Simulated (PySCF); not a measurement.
# Run report: YbHO$_{2}$ (charge −1), single-point calculation

- system: YbHO$_{2}$ (Yb(O)(OH)-), charge −1
- method: RKS PBE0, Yb lcecp-0-SVP with ECP60, O def2-SVP, H def2-SVP; non-relativistic Hamiltonian with a scalar-relativistic core potential; density fitting (PySCF 2.14.0)

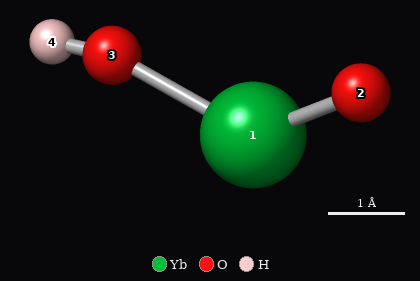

*The structure (ball-and-stick view, seen at an oblique angle; atoms are numbered from 1 in the order of the input). Sticks mark near contacts.*

The input:
```python
mol = gto.M(atom='''
Yb     0.00000     0.00000     0.00000
O      1.72750     0.00000     0.77310
O     -2.05430     0.00000     0.91930
H     -3.01390     0.09060     0.97840''',
    basis={'Yb': 'lcecp-0-SVP', 'O': 'def2-SVP', 'H': 'def2-SVP'},
    ecp={'Yb': 'lcecp-0-SVP'},
    charge=-1, spin=0)
mf = dft.RKS(mol, xc='PBE0')
mf.grids.atom_grid = (50, 194)  # f atoms: at least (60, 302), unpruned
mf = mf.density_fit()  # Yb AutoAux, O def2-universal-JKFIT, H def2-universal-JKFIT
mf.conv_tol = 1e-08; mf.max_cycle = 55
mf.kernel(dm0)
```

The script is an equivalent of the set-up of the self-consistent field. The run itself was carried out by a driver, which started from the orbitals of the step before it where there was one and computed the further properties.

Hardware: 2 threads of Intel Xeon @ 2.50GHz (Skylake/Cascade Lake), 12 GiB of memory available, shared host.

Command:
```bash
OMP_NUM_THREADS=2 python <driver script>
```

Output:
```
init E= -196.812568820272
  HOMO = 0.182950264116803  LUMO = 0.204278677207503  gap/eV = 0.58038
cycle= 1 E= -171.076975739399  delta_E= 25.7  |g|= 4.64  |ddm|= 6.84
  HOMO = -0.918077013124442  LUMO = -0.905256220303065  gap/eV = 0.34887
cycle= 2 E= -169.239480761657  delta_E= 1.84  |g|=  6.2  |ddm|= 9.62
  HOMO = -0.794173058482815  LUMO = -0.181177559829994  gap/eV = 16.68046
cycle= 3 E= -181.854288521275  delta_E= -12.6  |g|= 2.87  |ddm|= 5.77
  HOMO = -0.107595464153177  LUMO = -0.0907712691399038  gap/eV = 0.45781
cycle= 4 E= -183.075135183752  delta_E= -1.22  |g|= 1.61  |ddm|= 2.06
  HOMO = -0.175558977099737  LUMO = 0.0995229486049105  gap/eV = 7.48536
cycle= 5 E= -183.289659352298  delta_E= -0.215  |g|= 1.37  |ddm|= 1.44
  HOMO = 0.00392697442764955  LUMO = 0.0985976260595649  gap/eV = 2.57612
cycle= 6 E= -183.632867901123  delta_E= -0.343  |g|= 0.684  |ddm|= 1.05
  HOMO = 0.0169836731638497  LUMO = 0.102277933392443  gap/eV = 2.32098
cycle= 7 E= -183.731003423477  delta_E= -0.0981  |g|= 0.119  |ddm|= 0.517
  HOMO = 0.0309482186390149  LUMO = 0.1008333832409  gap/eV = 1.90167
cycle= 8 E= -183.73447481198  delta_E= -0.00347  |g|= 0.028  |ddm|= 0.171
  HOMO = 0.0266020392575577  LUMO = 0.100026189483678  gap/eV = 1.99797
cycle= 9 E= -183.734682232871  delta_E= -0.000207  |g|= 0.0083  |ddm|= 0.0465
  HOMO = 0.0261979229937594  LUMO = 0.0997480048799169  gap/eV = 2.00140
cycle= 10 E= -183.734704176704  delta_E= -2.19e-05  |g|= 0.00475  |ddm|= 0.0235
  HOMO = 0.0255255925048203  LUMO = 0.0996891725629681  gap/eV = 2.01809
cycle= 11 E= -183.734714557333  delta_E= -1.04e-05  |g|= 0.000746  |ddm|= 0.0208
  HOMO = 0.0253908667648304  LUMO = 0.0996630785325507  gap/eV = 2.02105
cycle= 12 E= -183.734715302325  delta_E= -7.45e-07  |g|= 0.000224  |ddm|= 0.00771
  HOMO = 0.0253511052622493  LUMO = 0.0996555699289381  gap/eV = 2.02193
cycle= 13 E= -183.734715348361  delta_E= -4.6e-08  |g|= 5.34e-05  |ddm|= 0.00213
  HOMO = 0.0253597639279199  LUMO = 0.0996566227341198  gap/eV = 2.02172
cycle= 14 E= -183.734715349275  delta_E= -9.15e-10  |g|= 3.38e-06  |ddm|= 0.000109
  HOMO = 0.0253583539425577  LUMO = 0.0996561473435662  gap/eV = 2.02175
```

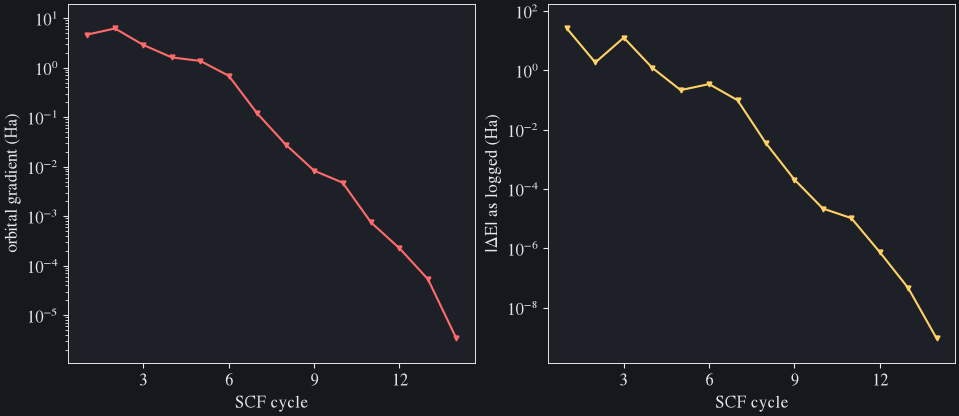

*Convergence of the self-consistent field: orbital gradient and size of the energy change against the SCF cycle.*

The residual falls almost steadily, with no more than small rises.

```
Extra cycle  E= -183.734715349282  delta_E= -7.08e-12  |g|= 5.75e-06  |ddm|= 1.88e-05
converged SCF energy = -183.734715349282
```

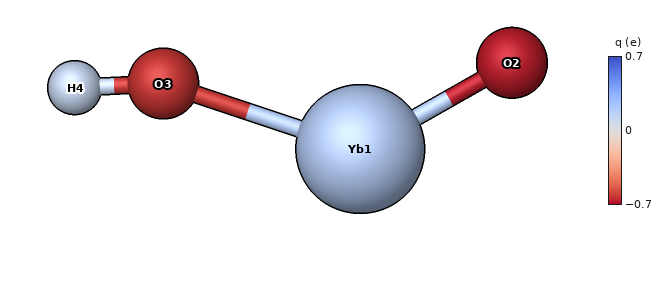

*Mulliken charges, as the colour of each atom (ball-and-stick view, seen on its broad side; atoms are numbered from 1 in the order of the input).*

By element: Yb +0.18, O −0.66 to −0.62 and H +0.10 e.

Key numbers:

| quantity | value |
| --- | --- |
| outcome | converged |
| total energy | −183.734715 hartree |
| HOMO | 0.69 eV |
| LUMO | 2.71 eV |
| wall time | 3.5 s (CPU time 6.9 s) |
| peak memory | 0.35 GiB |

Remarks:

The highest filled orbital lies above zero: either the extra electron isn't bound at this level, or the self-interaction error of the functional lifts the level.
